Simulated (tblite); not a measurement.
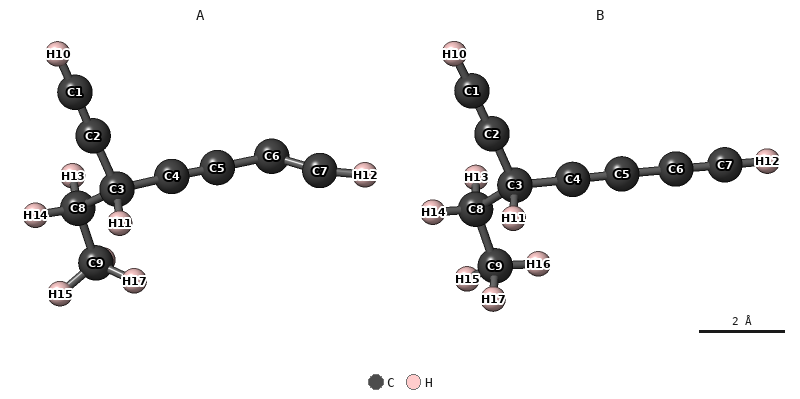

Two geometries of C$_{9}$H$_{8}$ (charge +1, multiplicity 2), drawn at one scale. One is the start of a relaxation, the other its converged end. A ball-and-stick model, seen at a tilt.

Level of theory: tblite 0.8.0, GFN2-xTB geometry optimisation, gas phase. 

> Which geometry has the lower energy?

Structure B is the relaxed one. The largest moves after the best rigid fit, 1.11 Å, are those of H16 and H17. By element the largest moves are H 1.11 Å, C 0.64 Å. Some distances before and after: C6–C7 1.322 → 1.216 Å, C5–C6 1.438 → 1.341 Å, C3–C8 1.507 → 1.575 Å, C3–C4 1.476 → 1.424 Å. Among the angles between lasting bonds that change: C5–C6–C7 122.2° → 179.6°, C6–C7–H12 156.8° → 179.9°, C4–C3–C8 105.9° → 113.2°. Groups turn about C8–C9 by about 60°. After 148 geometry steps the energy has fallen by 39.5 kcal/mol. Cost: 0.85 s on 1 thread of Arm Neoverse V2, with other jobs on the host.
